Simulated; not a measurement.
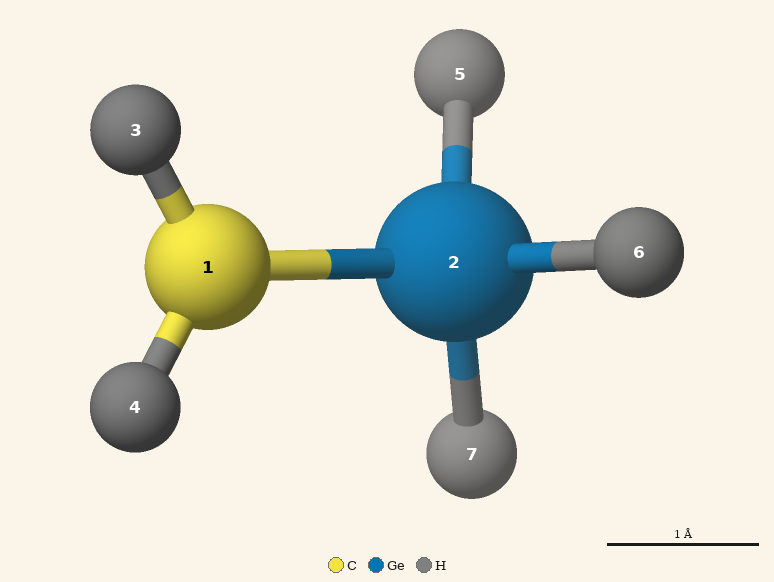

The species is neutral and a spin doublet. The geometry was computed by an optimisation with PBE0-D4/def2-TZVP. No frequency run is at hand to confirm it as a minimum.

Give the bond lengths.

| bond | length (Å) |
| --- | --- |
| C1–Ge2 | 1.920 |
| C1–H3 | 1.084 |
| C1–H4 | 1.084 |
| Ge2–H5 | 1.538 |
| Ge2–H6 | 1.543 |
| Ge2–H7 | 1.537 |

Time and hardware: the PBE0-D4/def2-TZVP relaxation behind this (7 atoms in its input) needed 7 s of wall time on 4 threads (processor not recorded). The program was a development build.
